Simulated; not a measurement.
# I(V) of V(100) / 5 layers MgO / V(100), part 2 of 2

Wanted: I(V), the biased transmission and the potential profile of V(100) / 5 layers MgO / V(100).

unnamed code; plane-wave DFT, PBE+D3(BJ), PAW files; relaxation of a short slab with its lowest layers held; PAW set soft_1 (the session's first sound run).

So far. Step 2 (Relaxing the junction's middle): The largest force component on a free atom ends at 0.021 eV/Å, under the tolerance of 0.03, after 7 steps.

## Step 3: Under bias

This step: plane-wave DFT, PBE, PAW files; density and current solved under bias between two reservoirs (Landauer), middle relaxed in a short slab, bulk layers laid on; PAW set soft_1.

System of this step: V(100) / 5 layers MgO / V(100). The cell holds 41 atoms: 31 V, 5 O and 5 Mg. Cell: a = 3.026 Å, b = 3.026 Å, c = 69.719 Å, α = 90.0°, β = 90.0°, γ = 90.0°. It derives from MgO and V. Regions: left lead, 16 atoms (16 V); barrier, 10 atoms (5 O and 5 Mg); right lead, 15 atoms (15 V). Vacuum lies along c.

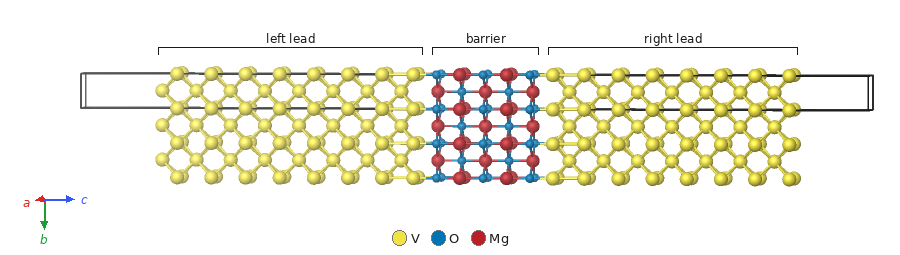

The cell of this step (vanadium yellow, oxygen blue, magnesium red). 1×3×1 cells are drawn. Some periodic images of atoms are drawn too.

input.yaml reads:

```yaml
crystal:
  lattice:
    - [3.026, 0.0, 0.0]
    - [0.0, 3.026, 0.0]
    - [0.0, 0.0, 69.7191940611]
  atoms:
    - { symbol: V, position: [0.5, 0.5, 0.100402767] }
    - { symbol: V, position: [0.0, 0.0, 0.122104108] }
    - { symbol: V, position: [0.5, 0.5, 0.1438054489] }
    - { symbol: V, position: [0.0, 0.0, 0.1655067899] }
    - { symbol: V, position: [0.5, 0.5, 0.1872081308] }
    - { symbol: V, position: [0.0, 0.0, 0.2089094717] }
    - { symbol: V, position: [0.5, 0.5, 0.2306108127] }
    - { symbol: V, position: [0.0, 0.0, 0.2523121536] }
    - { symbol: V, position: [0.5, 0.5, 0.2740134945] }
    - { symbol: V, position: [0.0, 0.0, 0.2957148355] }
    - { symbol: V, position: [0.5, 0.5, 0.3174161764] }
    - { symbol: V, position: [0.0, 0.0, 0.3391175173] }
    - { symbol: V, position: [0.5, 0.5, 0.3608188583] }
    - { symbol: V, position: [0.0, 0.0, 0.3825201992] }
    - { symbol: V, position: [0.5, 0.5, 0.4038886406] }
    - { symbol: V, position: [0.0, 0.0, 0.422096967] }
    - { symbol: O, position: [0.0, 0.0, 0.4515150553] }
    - { symbol: Mg, position: [0.5, 0.5, 0.4504451857] }
    - { symbol: O, position: [0.5, 0.5, 0.480802054] }
    - { symbol: Mg, position: [0.0, 0.0, 0.480996406] }
    - { symbol: O, position: [0.0, 0.0, 0.5107615464] }
    - { symbol: Mg, position: [0.5, 0.5, 0.5107609778] }
    - { symbol: O, position: [0.5, 0.5, 0.5407336243] }
    - { symbol: Mg, position: [0.0, 0.0, 0.5405357574] }
    - { symbol: O, position: [0.0, 0.0, 0.5700605631] }
    - { symbol: Mg, position: [0.5, 0.5, 0.5711111797] }
    - { symbol: V, position: [0.0, 0.0, 0.599384993] }
    - { symbol: V, position: [0.5, 0.5, 0.6174798008] }
    - { symbol: V, position: [0.0, 0.0, 0.6391811417] }
    - { symbol: V, position: [0.5, 0.5, 0.6608824827] }
    - { symbol: V, position: [0.0, 0.0, 0.6825838236] }
    - { symbol: V, position: [0.5, 0.5, 0.7042851645] }
    - { symbol: V, position: [0.0, 0.0, 0.7259865055] }
    - { symbol: V, position: [0.5, 0.5, 0.7476878464] }
    - { symbol: V, position: [0.0, 0.0, 0.7693891873] }
    - { symbol: V, position: [0.5, 0.5, 0.7910905283] }
    - { symbol: V, position: [0.0, 0.0, 0.8127918692] }
    - { symbol: V, position: [0.5, 0.5, 0.8344932101] }
    - { symbol: V, position: [0.0, 0.0, 0.8561945511] }
    - { symbol: V, position: [0.5, 0.5, 0.877895892] }
    - { symbol: V, position: [0.0, 0.0, 0.899597233] }
kpoints:
  mp_grid: { grid: [6, 6, 1] }
hamiltonian:
  xc: pbe
  pseudopotentials: { kind: paw, paw: { folder: soft_1 } }
scf:
  occupations: { method: fermi_dirac, width: 0.1 }
  max_iter: 80
output:
  current_voltage:
    leads: [[5, 7], [34, 36]]
    bias: [0.25, 0.5, 1.0]
    kmesh: [18, 18]
    de: 0.036
    electrode_ends: [15, 26]
  write_potential: true
  write_density: true
  volumetric_format: npy
  elf: true
```

The run is started by

```bash
dft run input.yaml --threads 4 --pin off --max-ram 15360MiB --backend cpu --events-out ev --progress --plain --runs-dir out
```

Numbers of over 12 decimals in the logs are rounded to 6 here.

Log:

```text
[...]
Crystal: 41 atoms, lattice volume = 638.396 Å³
Basis set: ecut = 420 eV, 12297 PW (Γ)
Bands: 290, of which v1, the nominal top of the filled ones, is band 242 counted from 1 (241 counted from 0)
Symmetry: 8 space group operations
[...]
k-points: 10 of 36
[...]
SCF iter   1: F=—  HF=-102778.555849 eV  |F-HF|=—  |Δ(HF+E_count)|=         —  Δρ=1.12e-1  dr2=1.47e3  ethr=3.10e-3  ⟨swp⟩=8.6  Hψ=13255  notcnv=0
[...]
SCF iter  17: F=-102751.403644 eV  HF=-102751.403644 eV  |F-HF|=2.29e-8  |Δ(HF+E_count)|=   6.48e-8  Δρ=1.21e-6  dr2=4.07e-8  ethr=2.07e-11  ⟨swp⟩=21.8  Hψ=14810  notcnv=0
SCF 1 converged in 17 iterations: F = -102751.403644 eV  dr2 = 4.07e-8
[...]
bias +0 V, iteration  1: dr2 3.37e-1 eV, mean Fermi level 11.9483 eV
bias +0 V, iteration  2: dr2 3.70e-3 eV, mean Fermi level 11.9494 eV
bias +0 V, iteration  3: dr2 9.38e-4 eV, mean Fermi level 11.9476 eV
bias +0 V, iteration  4: dr2 8.81e-5 eV, mean Fermi level 11.9484 eV
bias +0 V, iteration  5: dr2 3.18e-5 eV, mean Fermi level 11.9486 eV
bias +0 V, iteration  6: dr2 3.05e-5 eV, mean Fermi level 11.9485 eV
bias +0 V, iteration  7: dr2 4.73e-6 eV, mean Fermi level 11.9485 eV
bias +0 V, iteration  8: dr2 1.35e-7 eV, mean Fermi level 11.9485 eV
bias +0 V, iteration  9: dr2 1.82e-8 eV, mean Fermi level 11.9486 eV
bias +0.25 V, iteration  1: dr2 9.76e2 eV, mean Fermi level 11.9517 eV
bias +0.25 V, iteration  2: dr2 2.21e2 eV, mean Fermi level 11.9460 eV
bias +0.25 V, iteration  3: dr2 2.95e0 eV, mean Fermi level 11.9456 eV
bias +0.25 V, iteration  4: dr2 1.59e-2 eV, mean Fermi level 11.9460 eV
bias +0.25 V, iteration  5: dr2 2.44e-4 eV, mean Fermi level 11.9460 eV
bias +0.25 V, iteration  6: dr2 3.88e-5 eV, mean Fermi level 11.9459 eV
bias +0.25 V, iteration  7: dr2 6.38e-6 eV, mean Fermi level 11.9459 eV
bias +0.25 V, iteration  8: dr2 2.12e-6 eV, mean Fermi level 11.9458 eV
bias +0.25 V, iteration  9: dr2 3.31e-7 eV, mean Fermi level 11.9458 eV
bias +0.25 V, iteration 10: dr2 4.48e-8 eV, mean Fermi level 11.9458 eV
bias +0.5 V, iteration  1: dr2 6.28e-6 eV, mean Fermi level 11.9431 eV
bias +0.5 V, iteration  2: dr2 4.57e-7 eV, mean Fermi level 11.9431 eV
bias +0.5 V, iteration  3: dr2 8.22e-8 eV, mean Fermi level 11.9431 eV
bias +1 V, iteration  1: dr2 6.95e-5 eV, mean Fermi level 11.9376 eV
bias +1 V, iteration  2: dr2 7.17e-6 eV, mean Fermi level 11.9376 eV
bias +1 V, iteration  3: dr2 5.52e-7 eV, mean Fermi level 11.9376 eV
bias +1 V, iteration  4: dr2 6.07e-7 eV, mean Fermi level 11.9375 eV
bias +1 V, iteration  5: dr2 2.22e-7 eV, mean Fermi level 11.9375 eV
bias +1 V, iteration  6: dr2 4.20e-8 eV, mean Fermi level 11.9375 eV
transmission: 244 of 2420 steps passed
transmission: 484 of 2420 steps passed
[...]
transmission: 2420 of 2420 steps passed
[...]
SCF converged after 17 iterations
Free energy (F): -102751.403644 eV
[...]
Internal energy: -102749.696773 eV  (E = F + TS)
E sigma→0 (E₀):  -102750.550208 eV
Entropy (-TS):   -1.706870 eV (-41.631 meV/atom)
Fermi energy:    11.943954 eV
[...]
--- Band table (eV; the first three rows and the last of 10) ---
  k-point 0: bands = [... 238 lower, 12.3576, 12.3606, 12.3869, 12.3869, 12.4064, 12.4064, 12.4273, 12.4379, ... 44 higher]
  k-point 1: bands = [... 238 lower, 12.1816, 12.1951, 12.2085, 12.2747, 12.2760, 12.2789, 12.3009, 12.3819, ... 44 higher]
  k-point 2: bands = [... 238 lower, 12.0494, 12.0569, 12.1090, 12.1586, 12.1643, 12.1870, 12.1897, 12.2091, ... 44 higher]
  k-point 9: bands = [... 238 lower, 11.6845, 11.7980, 11.7980, 12.1248, 12.1248, 12.2266, 12.2266, 12.6233, ... 44 higher]
--- Current–voltage curve ---
  leads      : [5, 7] from 7.00 to 26.67 and [34, 36] from 43.05 to 62.72 Å, reservoirs outside 19.52 and 50.20
  electrodes : end at 29.43 and 41.79 Å
  density    : 521 bands, filled at a thermal energy of 1.000e-1 eV; current at 300 K
  bias (V)   current (A)   every other point   every other energy   edges, levels   drop (V)   electrons moved   misfit (meV)   iterations
        +0      0.0000e0            0.0000e0             0.0000e0        0.0000e0     +0.000            0.00e0           35.8   9
     +0.25    7.2185e-11          6.9192e-11           7.1972e-11      4.8999e-10     +0.250           1.68e-3           36.0   10
      +0.5    2.1056e-10          1.4230e-10           2.0835e-10      1.2789e-10     +0.500           3.35e-3           36.1   3
        +1    2.1433e-10          2.7072e-10           2.1471e-10       2.3347e-8     +1.000           6.71e-3           36.2   6
  At 0 V the conductance is 3.3599e-10 S, 3.6693e9 S/m².
```

It took 32 min on 4 threads of Arm Neoverse V2, shared host; peak memory 7.7 GiB; 2 h of CPU time.

This run has no spin polarisation although its electron count is odd.

Numbers from this step:

- free energy: -102751.4036 eV
- energy at zero smearing: -102750.5502 eV
- Fermi energy: 11.94 eV
- conductance at 0 V: 3.67e9 S/m²
- conductance at 0 V per cell: 4.34e-6 G₀
- current at 0.25 V: 7.22e-11 A
- voltage drop at 0.25 V: 0.2500 V
- current at 0.5 V: 2.11e-10 A
- voltage drop at 0.5 V: 0.4999 V
- current at 1 V: 2.14e-10 A
- voltage drop at 1 V: 0.9997 V
- cell area: 9.157 Å²
- I/V at the lowest positive bias, per cell: 3.73e-6 G₀

Cell area 9.157 Å². Current through one cell, I against bias:

```csv
bias (V),"current through one cell, I (pA)"
0.000,0
0.250,72.2
0.500,211
1.000,214
```

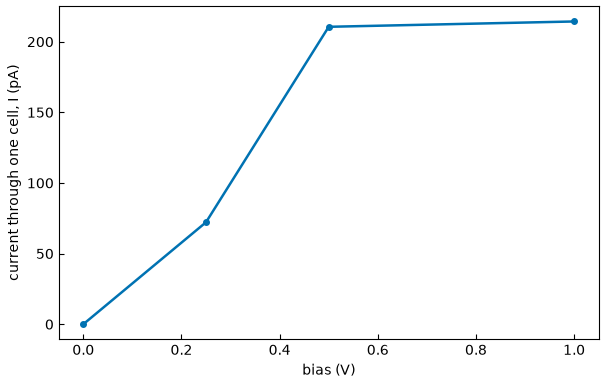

Current through one cell, I against bias.

Curves for up to five of the biases; the window between the two Fermi levels is ±V/2. Table of transmission per spin, zone mean by energy, zero at the mean Fermi level; read off at these points:

```csv
energy (eV),0 V,0.25 V,0.5 V,1 V
-0.60,-,-,-,2.7e-6
-0.40,-,-,4.6e-6,4.0e-6
-0.29,-,7.5e-6,2.6e-6,3.1e-6
-0.25,1.0e-5,4.1e-6,3.6e-6,2.8e-6
-0.20,6.7e-6,4.0e-6,2.4e-6,2.8e-6
-0.07,3.5e-6,4.1e-6,5.1e-6,2.4e-6
0.00,3.6e-6,3.7e-6,4.0e-6,4.0e-6
0.07,5.6e-6,3.4e-6,3.6e-6,1.4e-6
0.20,4.4e-6,3.5e-6,9.7e-6,1.6e-6
0.36,-,1.4e-5,2.2e-6,1.4e-6
0.40,-,-,2.0e-6,1.3e-6
0.60,-,-,-,1.7e-5
```

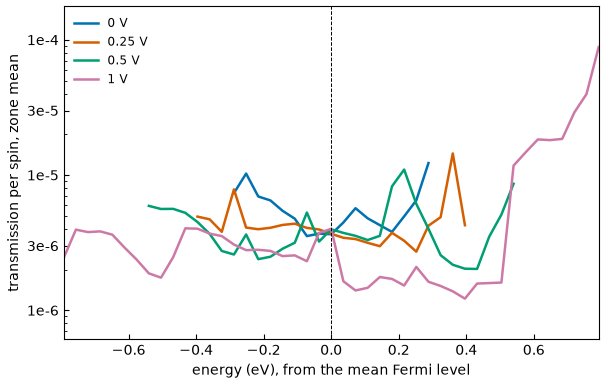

Transmission per spin, zone mean, plotted against energy.

The open channels of the leads at 0 V, zone mean by energy, zero at the Fermi level:

```csv
energy (eV),channels left,channels right
-0.288,2.77,2.77
-0.252,2.98,2.98
-0.216,2.90,2.95
-0.180,2.82,2.82
-0.144,2.79,2.80
-0.108,2.77,2.73
-0.072,2.61,2.61
-0.036,2.50,2.50
0.000,2.44,2.44
0.036,2.39,2.42
0.072,2.33,2.33
0.108,2.19,2.22
0.144,2.10,2.10
0.180,2.05,2.05
0.216,1.98,2.01
0.252,1.84,1.84
0.288,1.71,1.71
```

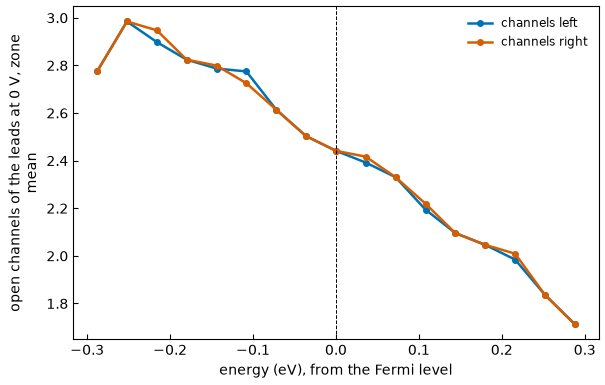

Open channels of the leads at 0 V, zone mean, plotted against energy.

Hartree potential energy less that at 0 V, planar mean against z:

```csv
z (Å),0.25 V (eV),0.5 V (eV),1 V (eV)
5,0.120,0.240,0.480
10,0.122,0.245,0.489
15,0.122,0.245,0.489
20,0.122,0.245,0.489
25,0.122,0.245,0.489
30,0.121,0.243,0.486
35,0.0103,0.0205,0.0405
40,-0.107,-0.215,-0.429
45,-0.128,-0.256,-0.512
50,-0.128,-0.255,-0.511
55,-0.128,-0.256,-0.511
60,-0.128,-0.255,-0.511
65,-0.121,-0.242,-0.484
```

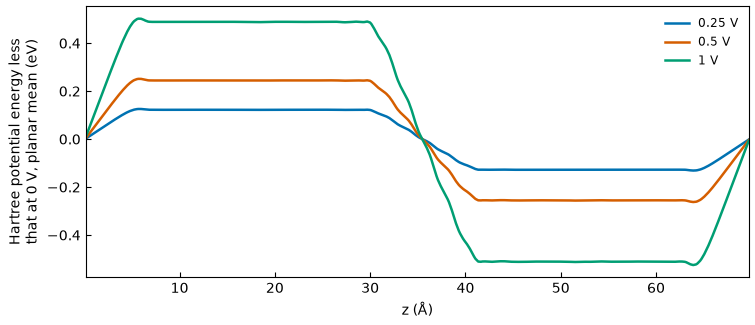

Hartree potential energy less that at 0 V, planar mean against z.

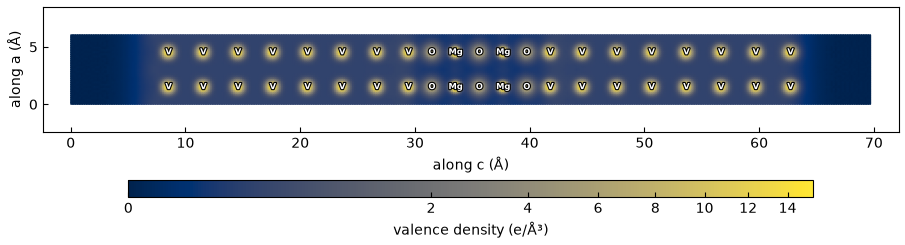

Valence density in the ca plane at fractional y = 0.000, with atoms of V and O and Mg within 0.2 Å of it. It is the smooth field of the valence electrons, not physical close to the nuclei. The map starts off the cell's origin, so that atoms lie inside it. The colour scale is stretched toward low values.

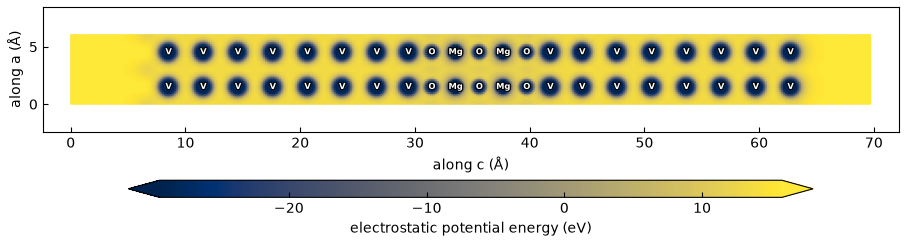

Electrostatic potential energy in the ca plane at fractional y = 0.000, with atoms of V and O and Mg within 0.2 Å of it. With pseudopotentials it is smooth inside the atoms' cores, unlike the true potential. The map starts off the cell's origin, so that atoms lie inside it.

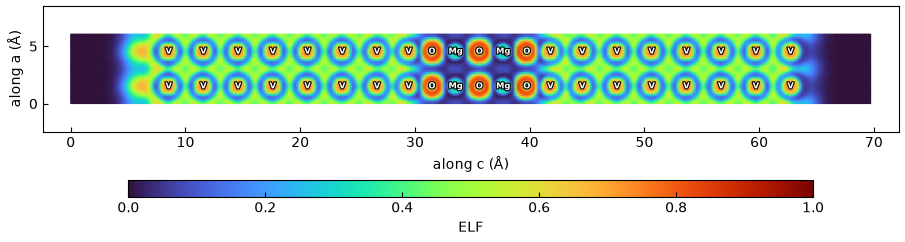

ELF in the ca plane at fractional y = 0.000, with atoms of V and O and Mg within 0.2 Å of it. It is the smooth field of the valence electrons, not physical close to the nuclei. The map starts off the cell's origin, so that atoms lie inside it.

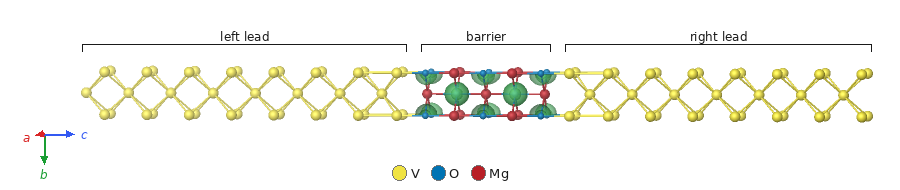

Surface of ELF = 0.75.

The biased cycles converged, and the potential of a lead differs from one period to the next by at most 36 meV, within some hundredths of an eV as wanted.

By hand: at 1 V the transmission averages 2.4e-6 per spin between −V/2 and V/2, so I ≈ G0 T V = 7.748×10⁻⁵ S × 2.4e-6 × 1 V = 1.9e-10 A, against 2.1e-10 A from the program's sum. The plain mean is rough: it gives the window sharp edges and knows nothing of levels between the steps.

## Step 4: Differences of the sweep

This step: plane-wave DFT, PBE, PAW files; density and current solved under bias between two reservoirs (Landauer), differences of the sweep; PAW set soft_1.

Table of dI/dV by differences by bias:

```csv
bias (V),dI/dV by differences (G0 a cell)
0.125,3.7e-6
0.375,7.1e-6
0.750,9.7e-8
```

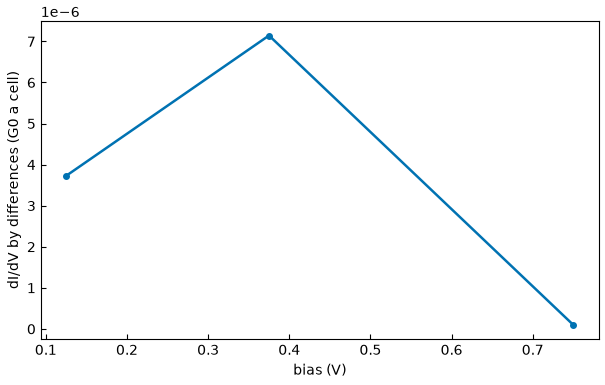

dI/dV by differences against bias.

## Step 5: Summary of results

| Property | Result |
| --- | --- |
| conductance at 0 V | 3.7e9 S/m² |
| current density at 0.25 V | 7.88e8 A/m² |
| current density at 0.5 V | 2.30e9 A/m² |
| current density at 1 V | 2.34e9 A/m² |
| voltage drop at 1 V | 1.000 V |

What this shows: The junction passes 2.3e9 A/m² at 1 V and has a conductance of 3.7e9 S/m² at 0 V. With 4.3e-6 G0 per surface cell the junction is in the tunnelling regime. 100.0 % of the bias falls between the cuts in the two leads at 1 V, the rest at the reservoirs. I/V changes by a factor of 0.74 from 0.25 to 1 V: the curve is uneven. The program's estimate of what unresolved edges and levels may hide is 109 times the current at worst; it passes a fifth at 0.25, 0.5 and 1 V, so those currents, and ratios taken from them, are uncertain by as much. On every other k-point the current differs by up to 32 % (at 0.5 V), so the mesh isn't converged. A semilocal functional makes the barrier's gap too small, which is expected to leave the current too high. The MgO is strained by 1.6 % in plane.

[Logs are printed without paths, hosts, clocks, repeated set-up lines and the standing remarks that a program may print on its own settings, such as how far it seeks lower states.]

[Hosts, paths, dates, database ids (printed as entryN), source tags and the programs' standing remarks are cut or masked in the printed files.]
